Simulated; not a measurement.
CH6BClO2: several calculations on one system

**1. Relaxation**

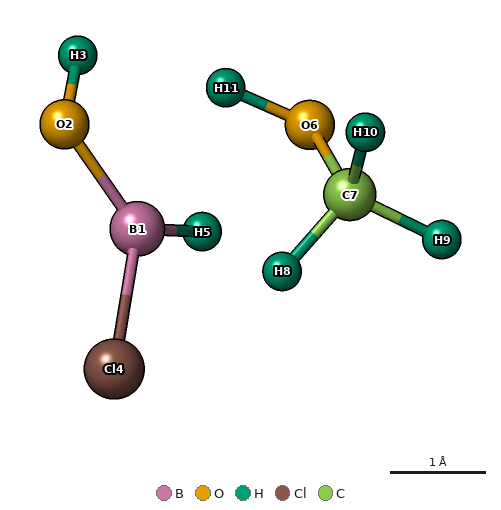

This is the input geometry for a relaxation of CH6BClO2. The picture is a ball-and-stick view, seen from a free direction.

The run was meant to prepare an end point of a later path (reaction) calculation, from a guessed geometry; whether the relaxed structure still is that end point isn't judged here.

Method: RKS PBE-D4/def2-SVP.

Input
```yaml
crystal:
  periodic: [false, false, false]
  atoms:
    - { symbol: B, position_ang: [-0.083555, -0.381692, 0.083643] }
    - { symbol: O, position_ang: [-0.613131, -0.81462, 1.29075] }
    - { symbol: H, position_ang: [-1.571612, -0.638343, 1.318851] }
    - { symbol: Cl, position_ang: [1.620043, -0.762473, -0.215559] }
    - { symbol: H, position_ang: [-0.763435, 0.085267, -0.802687] }
    - { symbol: O, position_ang: [0.279289, 1.871992, 1.342844] }
    - { symbol: C, position_ang: [1.617093, 2.323105, 1.493321] }
    - { symbol: H, position_ang: [2.366265, 1.51498, 1.329891] }
    - { symbol: H, position_ang: [1.786128, 3.103739, 0.725005] }
    - { symbol: H, position_ang: [1.797933, 2.782882, 2.492545] }
    - { symbol: H, position_ang: [0.132082, 1.143763, 1.997095] }
basis:
  gaussian: { orbitals: def2-SVP }
hamiltonian:
  xc: pbe
  dispersion: d4
relax:
  f_tol: 0.03
  max_steps: 50
output:
  orbitals: {}
```

Run as
```bash
dft run input.yaml --threads 2 --pin off --max-ram 3072MiB --backend cpu --events-out ev --progress --plain --runs-dir out
```

### Predict the outcome.

Over 17 geometry steps the energy falls by 2.94 kcal/mol. The largest force component goes from 0.66 to 0.025 eV/Å. The largest move after the best rigid fit is that of H11, 0.94 Å. Largest moves by element: H 0.94 Å, O 0.74 Å, Cl 0.56 Å, B 0.53 Å, C 0.28 Å. Among the contacts that change: B1–O6 2.607 → 1.805 Å, B1–Cl4 1.771 → 1.848 Å, O6–C7 1.420 → 1.442 Å, B1–H5 1.211 → 1.224 Å. Bond angles that change, for instance: Cl4–B1–H5 120.0° → 115.5°, O2–B1–Cl4 116.6° → 112.5°, O6–C7–H10 112.3° → 109.6°. The run took 41 s on 2 threads of Intel(R) Xeon(R) Platinum 8259CL CPU @ 2.50GHz (Skylake/Cascade Lake), with other jobs on the host, peak memory 0.17 GiB.

Step by step:

```tsv
step	E − E(0), kcal/mol	largest force component, eV/Å
0	0.00	0.6648
1	-0.32	0.2624
2	-0.51	0.2245
3	-0.71	0.2214
4	-1.07	0.4496
5	-1.51	0.2396
6	-1.94	0.1945
7	-2.48	0.2757
8	-2.64	0.1125
9	-2.67	0.2068
10	-2.74	0.0801
11	-2.79	0.0881
12	-2.84	0.1737
13	-2.88	0.1667
14	-2.91	0.1212
15	-2.92	0.0814
16	-2.93	0.0634
17	-2.94	0.0251
```

The structure at the end:

```xyz
11

B     0.0460    0.0006    0.4272
O    -0.9449   -0.7465    1.0467
H    -1.8234   -0.3810    0.8474
Cl    1.6537   -0.9040    0.3245
H    -0.1972    0.7517   -0.5079
O     0.4675    1.2356    1.6746
C     1.4577    2.2138    1.2967
H     2.3823    1.7149    0.9416
H     1.0182    2.8005    0.4702
H     1.6680    2.8812    2.1552
H     0.8392    0.6618    2.3795
```

After the run, drawn alike:

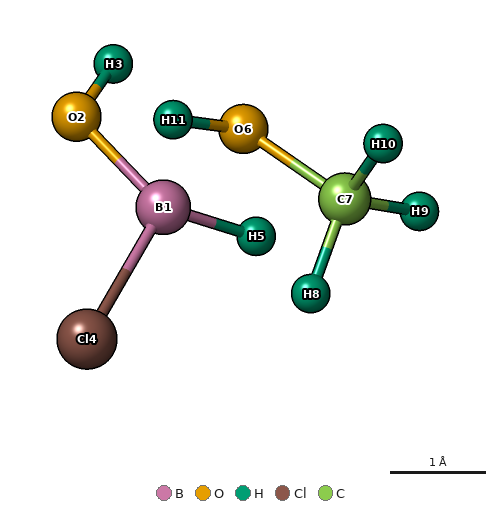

Limits of the set-up: the start holds two separate molecules, 2.2 Å apart at their closest, whose relative position is a soft coordinate.

**2. Relaxation**

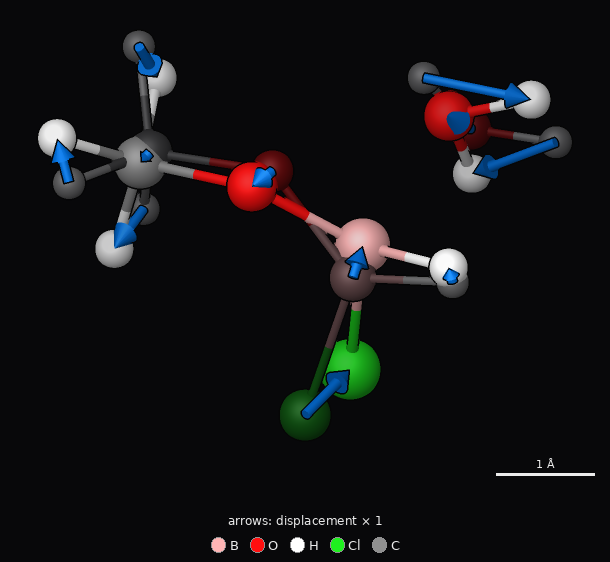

This is a relaxation of CH$_{6}$BClO$_{2}$. The starting structure is drawn faded, the final one solid; blue arrows show the displacements, at their true length. The two geometries are superimposed by the best rigid fit.

A ball-and-stick model, seen at a tilt.

The run was meant to prepare an end point of a later path (reaction) calculation, from a guessed geometry; whether the relaxed structure still is that end point isn't judged here.

The calculation used an electronic-structure code, RKS PBE-D4/def2-SVP. Set-up: no spin polarisation; force threshold 0.03 eV/Å; at most 50 steps.

### Describe the change and its energy.

An H atom moves most after the best rigid fit: 1.18 Å. By element the largest moves are H 1.18 Å, Cl 0.82 Å, O 0.65 Å, B 0.35 Å, C 0.14 Å. Near-neighbour distances that change, for instance: B–O 2.610 → 1.911 Å, B–Cl 1.772 → 1.865 Å, B–O 1.381 → 1.365 Å, H–O 0.990 → 0.978 Å. Bond angles that change, for instance: Cl–B–H 119.7° → 114.5°, Cl–B–O 122.9° → 119.4°, H–O–H 101.8° → 105.1°. Among other motions, groups turn about C–O by about 65°. After 33 accepted moves (38 points after the start) the energy has fallen by 0.113 eV. The largest force component goes from 0.69 to 0.013 eV/Å. The line search rejected the trial steps at points 16, 19, 22, 29, 34 of the run, counted from 0.

Limits of the set-up: the start holds two separate molecules, 2.2 Å apart at their closest, whose relative position is a soft coordinate.

**3. Path**

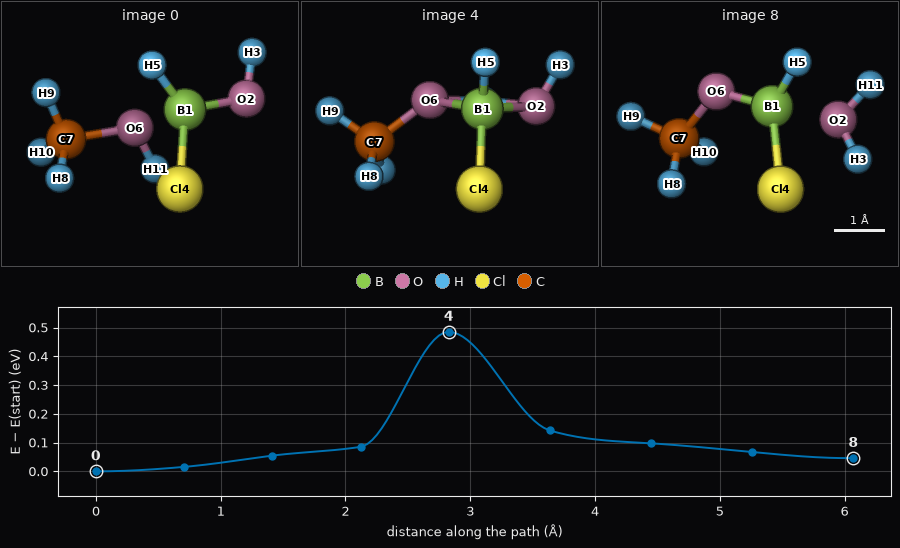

A search for the minimum-energy path of CH₆BClO₂ by the nudged elastic band. Images are numbered from 0 (start) to 8 (end). A ball-and-stick model, seen from a free direction.

All numbers below come from RKS PBE-D4/def2-SVP. Settings: 7 movable images; climbing image; force threshold 0.03 eV/Å; iteration limit 60; starting path through a guess of the saddle point.

### What happens along the path, and what is the barrier?

Breaking: B1–O2 (1.39 → 1.56 at the top → 1.91 Å), O6–H11 (0.98 → 1.25 at the top → 3.17 Å). Forming: B1–O6 (1.81 → 1.55 at the top → 1.37 Å), O2–H11 (2.63 → 1.22 at the top → 0.98 Å). Forward barrier 0.48 eV, backward barrier 0.44 eV, with image 4 at the top; the reaction energy is +0.05 eV. The band converged in 17 iterations. The largest component of the band force went from 87 to 0.025 eV/Å. The climbing image converged on the top of the path. Its vibrational analysis gives 2 imaginary modes over 30i cm⁻¹, so it isn't confirmed as a transition state.

Cost: 4.4 min on 2 threads of Intel(R) Xeon(R) Platinum 8259CL CPU @ 2.50GHz (Skylake/Cascade Lake), on a shared host, peak memory 0.18 GiB.
